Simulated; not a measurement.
# Layer-resolved density of states of Te/Pd(111)

The density of states of Te/Pd(111), projected onto the atoms of each layer (LDA, 6 × 6 k-points in the plane). Symbols along the top name the layers, the dashed line is the Fermi level. The brightest or darkest 1 % of values share one colour.

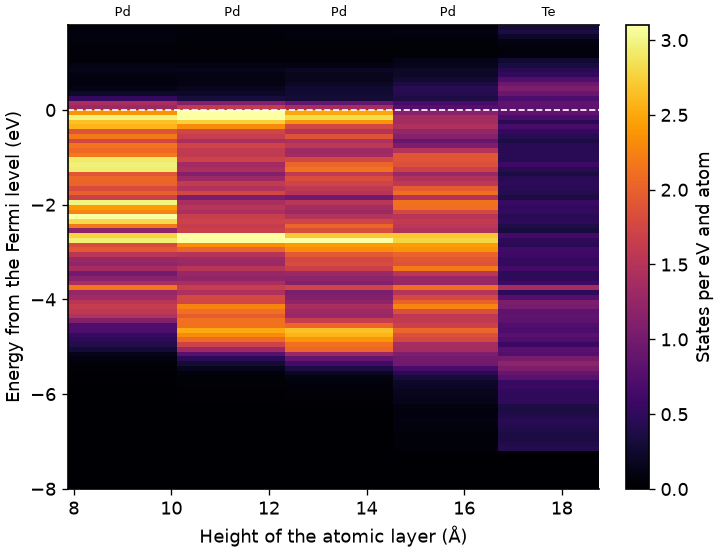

Within 1 eV of the Fermi level the Pd layer at 9.0 Å has the most states, 1.34 per eV and atom, and the Te layer at 17.7 Å the fewest, 0.63. There is one Te atom to 13.1 Å² of surface. Te sits on the upper face alone, in hcp hollows; whether it would rather sit elsewhere isn't told here. The lower face is bare. Only some of the empty bands were computed, so the map stops below the last of them and may lack states near its top. Spin–orbit coupling is left out.

The run (relaxation of atoms and DOS, LDA, TePd8, 18 atoms, k-mesh 6×6×1, cutoff 420 eV) took 7.9 min on 4 threads of Arm Neoverse V1, shared host.
